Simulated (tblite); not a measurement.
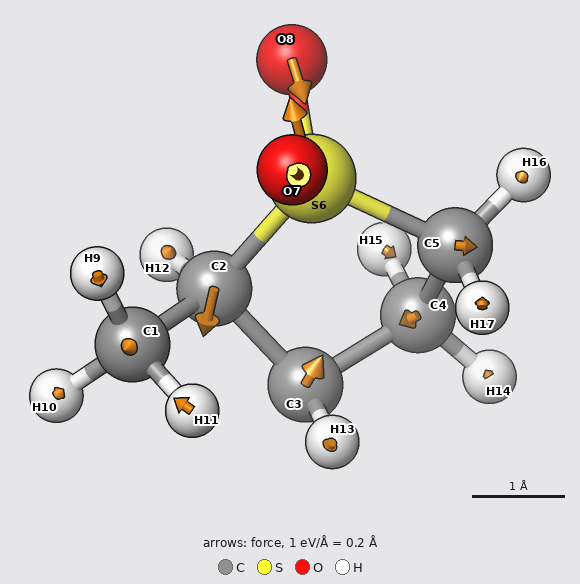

Starting geometry of C5H9O2S (multiplicity 2) with the computed forces as orange arrows. A ball-and-stick model, seen at a tilt.

Level of theory: GFN2-xTB geometry optimisation, gas phase in tblite 0.8.0. 

**What follows when this structure is relaxed?**

It isn't relaxed: the largest force vector, on S6, is 5.16 eV/Å. The final displacements have little in common with the starting forces (cosine between the two patterns 0.21). After 86 geometry steps the energy has fallen by 0.970 eV. The largest moves after the best rigid fit, 0.61 Å, are those of H9 and H17. Largest moves by element: H 0.61 Å, O 0.52 Å, C 0.26 Å, S 0.20 Å. Near-neighbour distances that change, for instance: C2–S6 1.776 → 1.933 Å, C2–C3 1.515 → 1.434 Å, C5–S6 1.784 → 1.852 Å, S6–O7 1.499 → 1.439 Å. Among the angles between lasting bonds that change: S6–C2–H12 113.5° → 98.9°, C4–C3–H13 108.1° → 119.6°, C1–C2–C3 107.9° → 118.7°. Among other motions, torsion angles change about C1–C2 by about 25°.

Cost: the GFN2-xTB geometry optimisation behind this (17 atoms in its input) took 0.59 s of wall time on one thread of Arm Neoverse V1, with a peak memory of 0.18 GiB. The host was shared with other jobs.
